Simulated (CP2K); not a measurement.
# GeCNClF (SMILES N#[C][Ge]([F])[Cl]): UBLYP-D3(BJ)/DZVP-MOLOPT-SR-GTH (core potential)

Aim: the vertical doublet–quartet gap of GeCNClF at UBLYP-D3(BJ)/DZVP-MOLOPT-SR-GTH (core potential), from 2 runs. 

The results are computed with CP2K 2026.2.

### 1 The molecule

GeCNClF has 5 atoms, charge 0, and is taken as a doublet. SMILES: `N#[C][Ge]([F])[Cl]`. The coordinates come from a PBE0-D4/def2-TZVP relaxation.

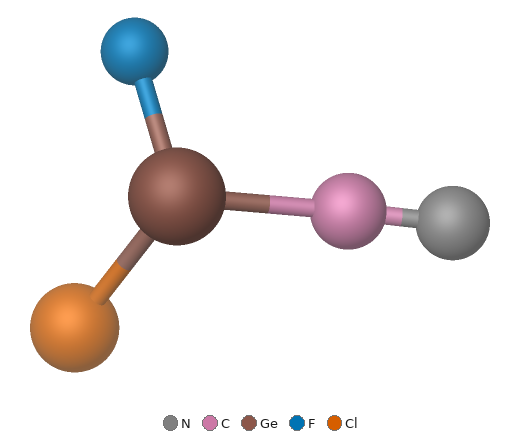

Viewed from a chosen angle; nitrogen grey, carbon pink, germanium brown, fluorine blue, chlorine orange.

### 2 The energy at UBLYP-D3(BJ)/DZVP-MOLOPT-SR-GTH (core potential)

mol.inp reads:

```
&global
    project_name mol
    run_type ENERGY
    print_level MEDIUM
&end global

&force_eval
    method Quickstep
    &dft
        basis_set_file_name BASIS_MOLOPT
        potential_file_name GTH_POTENTIALS
        charge 0
        multiplicity 2
        spin_polarized T
        ! Quickstep
        &qs
            method GPW
            eps_default 1.0E-10
        &end qs
        &mgrid
            cutoff 400
            rel_cutoff 50
            ngrids 4
        &end mgrid
        ! no periodic images
        &poisson
            periodic NONE
            poisson_solver MULTIPOLE
        &end poisson
        &scf
            scf_guess ATOMIC
            eps_scf 1.0E-05
            max_scf 40
            &ot ON
                minimizer DIIS
                preconditioner FULL_ALL
            &end ot
            &outer_scf
                eps_scf 1.0E-05
                max_scf 2
            &end outer_scf
        &end scf
        ! exchange and correlation
        &xc
            &xc_functional BLYP
            &end xc_functional
            &vdw_potential
                potential_type PAIR_POTENTIAL
                &pair_potential
                    type DFTD3(BJ)
                    parameter_file_name dftd3.dat
                    reference_functional BLYP
                    r_cutoff 15
                &end pair_potential
            &end vdw_potential
        &end xc
        &print
            &moments
                periodic F
                reference COM
                max_moment 1
            &end moments
            &mo_cubes
                nlumo 2
                nhomo -1
                write_cube F
            &end mo_cubes
            &hirshfeld OFF
            &end hirshfeld
        &end print
    &end dft
    ! atoms, cell and kinds
    &subsys
        ! box in angstrom
        &cell
            abc [angstrom] 9.9 10.6 9.5
            periodic NONE
        &end cell
        &coord
            N      6.395950     3.518500     5.985200
            C      5.873850     4.096400     5.135500
            Ge     5.162950     4.978600     3.574800
            F      3.504050     4.508400     3.514800
            Cl     5.243650     7.081500     3.889200
        &end coord
        &kind N
            basis_set DZVP-MOLOPT-SR-GTH-q5
            potential GTH-BLYP-q5
        &end kind
        &kind C
            basis_set DZVP-MOLOPT-SR-GTH-q4
            potential GTH-BLYP-q4
        &end kind
        &kind Ge
            basis_set DZVP-MOLOPT-SR-GTH-q4
            potential GTH-BLYP-q4
        &end kind
        &kind F
            basis_set DZVP-MOLOPT-SR-GTH-q7
            potential GTH-BLYP-q7
        &end kind
        &kind Cl
            basis_set DZVP-MOLOPT-SR-GTH-q7
            potential GTH-BLYP-q7
        &end kind
    &end subsys
&end force_eval
```

Launch:

```bash
$ OMP_NUM_THREADS=1 cp2k.psmp -i mol.inp -o mol.out
```

The log of the run:

```text
CP2K| version string:                                       CP2K version 2026.2
[...]
 GLOBAL| Method name                                                        CP2K
[...]
 GLOBAL| Run type                                                         ENERGY
[...]
 DFT| Spin unrestricted (spin-polarized) Kohn-Sham calculation               UKS
 DFT| Multiplicity                                                             2
[...]
 DFT| Charge                                                                   0
[...]
 FUNCTIONAL| BECKE88:
 FUNCTIONAL| LYP:
[...]
 QS| Method:                                                                 GPW
[...]
 QS| Density cutoff [a.u.]:                                                200.0
[...]
 QS| Relative density cutoff [a.u.]:                                        25.0
[...]
                             - Atoms:                                          5
[...]
                             - Spherical basis functions:                     65
[...]
 Number of electrons:                                                         14
[...]
     1 OT DIIS     0.15E+00    3.3     0.09854941       -56.5174775672 -5.65E+01
[...]
     3 OT DIIS     0.15E+00    3.1     0.00000601       -58.6673909068 -2.19E-07
  *** SCF run converged in     3 steps ***
[...]
  Overlap energy of the core charge distribution:               0.00000736166988
  Self energy of the core charge distribution:               -144.99461030632796
  Core Hamiltonian energy:                                     39.17644767307689
  Hartree energy:                                              59.96339889376107
  Exchange-correlation energy:                                -12.80211980647647
  Dispersion energy:                                           -0.01051472245343
  Total energy:                                               -58.66739090675001
[...]
                     Mulliken Population Analysis
 #  Atom  Element  Kind  Atomic population (alpha,beta) Net charge  Spin moment
       1     N        1         2.758519     2.705726    -0.464245     0.052794
       2     C        2         1.937820     1.850853     0.211327     0.086967
       3     Ge       3         1.887959     1.256661     0.855380     0.631298
       4     F        4         3.736019     3.665628    -0.401647     0.070391
       5     Cl       5         3.679683     3.521132    -0.200815     0.158550
 # Total charge and spin       14.000000    13.000000     0.000000     1.000000
[...]
  Dipole moment [Debye]
    X=  0.5038938E+00 Y=  0.1022507E+01 Z= -0.2503008E+01  Total=      2.7503597
[...]
 WARNING : did not converge in ot_eigensolver
 number of iterations          299  exceeded maximum
 current gradient / target gradient   8.0431027856235361E-005  /    1.0000000000000001E-005
[...]
 HOMO - LUMO gap [eV] :    2.948286
 ENERGY| Total FORCE_EVAL ( QS ) energy [hartree]            -58.667390906750008
[...]
```

It took 2.4 min on 1 thread of Intel Xeon Platinum 8259CL at 2.50GHz (Skylake/Cascade Lake), shared host; peak memory 1.1 GiB.

### 3 The quartet

job.inp reads:

```
&GLOBAL
    PROJECT_NAME job
    RUN_TYPE ENERGY
    PRINT_LEVEL MEDIUM
&END GLOBAL

&FORCE_EVAL
    METHOD QS
    &DFT
        BASIS_SET_FILE_NAME BASIS_MOLOPT
        POTENTIAL_FILE_NAME GTH_POTENTIALS
        MULTIPLICITY 4
        SPIN_POLARIZED T
        ! Quickstep
        &QS
            METHOD GPW
            EPS_DEFAULT 1.0E-10
        &END QS
        ! plane-wave cutoff in Ry
        &MGRID
            CUTOFF 400
            REL_CUTOFF 50
            NGRIDS 4
        &END MGRID
        ! no periodic images
        &POISSON
            PERIODIC NONE
            POISSON_SOLVER MULTIPOLE
        &END POISSON
        ! self-consistent field
        &SCF
            SCF_GUESS ATOMIC
            EPS_SCF 1.0E-05
            MAX_SCF 40
            &OT
                MINIMIZER DIIS
                PRECONDITIONER FULL_ALL
            &END OT
            &OUTER_SCF
                EPS_SCF 1.0E-05
                MAX_SCF 2
            &END OUTER_SCF
        &END SCF
        ! functional
        &XC
            &XC_FUNCTIONAL BLYP
            &END XC_FUNCTIONAL
            &VDW_POTENTIAL
                POTENTIAL_TYPE PAIR_POTENTIAL
                &PAIR_POTENTIAL
                    TYPE DFTD3(BJ)
                    PARAMETER_FILE_NAME dftd3.dat
                    REFERENCE_FUNCTIONAL BLYP
                    R_CUTOFF 15
                &END PAIR_POTENTIAL
            &END VDW_POTENTIAL
        &END XC
        &PRINT
            &MOMENTS
                PERIODIC F
                REFERENCE COM
                MAX_MOMENT 1
            &END MOMENTS
            &MO_CUBES
                NLUMO 2
                NHOMO -1
                WRITE_CUBE F
            &END MO_CUBES
            &HIRSHFELD OFF
            &END HIRSHFELD
        &END PRINT
    &END DFT
    &SUBSYS
        ! vacuum box
        &CELL
            ABC 9.9 10.6 9.5
            PERIODIC NONE
        &END CELL
        &COORD
            N      1.169800    -1.332900     1.557000
            C      0.647700    -0.755000     0.707300
            Ge    -0.063200     0.127200    -0.853400
            F     -1.722100    -0.343000    -0.913400
            Cl     0.017500     2.230100    -0.539000
        &END COORD
        &TOPOLOGY
            &CENTER_COORDINATES
            &END CENTER_COORDINATES
        &END TOPOLOGY
        &KIND N
            BASIS_SET DZVP-MOLOPT-SR-GTH-q5
            POTENTIAL GTH-BLYP-q5
        &END KIND
        &KIND C
            BASIS_SET DZVP-MOLOPT-SR-GTH-q4
            POTENTIAL GTH-BLYP-q4
        &END KIND
        &KIND Ge
            BASIS_SET DZVP-MOLOPT-SR-GTH-q4
            POTENTIAL GTH-BLYP-q4
        &END KIND
        &KIND F
            BASIS_SET DZVP-MOLOPT-SR-GTH-q7
            POTENTIAL GTH-BLYP-q7
        &END KIND
        &KIND Cl
            BASIS_SET DZVP-MOLOPT-SR-GTH-q7
            POTENTIAL GTH-BLYP-q7
        &END KIND
    &END SUBSYS
&END FORCE_EVAL
```

Launch:

```bash
$ OMP_NUM_THREADS=1 cp2k.psmp -i job.inp > job.out 2>&1
```

The log of the run:

```text
CP2K| version string:                                       CP2K version 2026.2
[...]
 GLOBAL| Method name                                                        CP2K
[...]
 GLOBAL| Run type                                                         ENERGY
[...]
 DFT| Spin unrestricted (spin-polarized) Kohn-Sham calculation               UKS
 DFT| Multiplicity                                                             4
[...]
 DFT| Charge                                                                   0
[...]
 FUNCTIONAL| BECKE88:
 FUNCTIONAL| LYP:
[...]
 QS| Method:                                                                 GPW
[...]
 QS| Density cutoff [a.u.]:                                                200.0
[...]
 QS| Relative density cutoff [a.u.]:                                        25.0
[...]
                             - Atoms:                                          5
[...]
                             - Spherical basis functions:                     65
[...]
 Number of electrons:                                                         15
[...]
     1 OT DIIS     0.15E+00    3.4     0.09745363       -56.4367517808 -5.64E+01
[...]
    14 OT DIIS     0.15E+00    3.0     0.00000714       -58.4530653599 -7.69E-08
  *** SCF run converged in    14 steps ***
[...]
  Overlap energy of the core charge distribution:               0.00000736166988
  Self energy of the core charge distribution:               -144.99461030632796
  Core Hamiltonian energy:                                     39.50873357965673
  Hartree energy:                                              59.88479227804403
  Exchange-correlation energy:                                -12.84147355048612
  Dispersion energy:                                           -0.01051472245343
  Total energy:                                               -58.45306535989686
[...]
                     Mulliken Population Analysis
 #  Atom  Element  Kind  Atomic population (alpha,beta) Net charge  Spin moment
       1     N        1         3.113085     2.269287    -0.382372     0.843799
       2     C        2         2.337159     1.452938     0.209903     0.884221
       3     Ge       3         2.075407     1.206572     0.718021     0.868836
       4     F        4         3.733807     3.657456    -0.391264     0.076351
       5     Cl       5         3.740541     3.413747    -0.154288     0.326793
 # Total charge and spin       15.000000    12.000000    -0.000000     3.000000
[...]
  Dipole moment [Debye]
    X=  0.9213476E+00 Y=  0.1074055E+01 Z= -0.1648864E+01  Total=      2.1728386
[...]
 HOMO - LUMO gap [eV] :    0.542936
 ENERGY| Total FORCE_EVAL ( QS ) energy [hartree]            -58.453065359896861
[...]
```

Wall time 2.9 min (1 thread of Intel Xeon Platinum 8259CL at 2.50GHz (Skylake/Cascade Lake), shared host); peak memory 1.1 GiB.

### 4 Outcome

At UBLYP-D3(BJ)/DZVP-MOLOPT-SR-GTH (core potential):

| quantity | value |
| --- | --- |
| doublet: total energy | -58.66739 Eh |
| doublet: dipole moment | 2.75 D |
| doublet: HOMO energy (highest over α and β) | -6.80 eV |
| doublet: LUMO energy (lowest over α and β) | -5.44 eV |
| doublet: dispersion energy | -27.61 kJ/mol |
| doublet: ⟨S²⟩ | 0.752 |
| quartet: total energy | -58.45307 Eh |
| quartet: dipole moment | 2.17 D |
| quartet: HOMO energy (highest over α and β) | -3.03 eV |
| quartet: dispersion energy | -27.61 kJ/mol |
| quartet: ⟨S²⟩ | 3.756 |
| vertical energy of the quartet above the doublet | 5.832 eV |

At this shape the quartet lies 5.83 eV (563 kJ/mol) above the doublet.
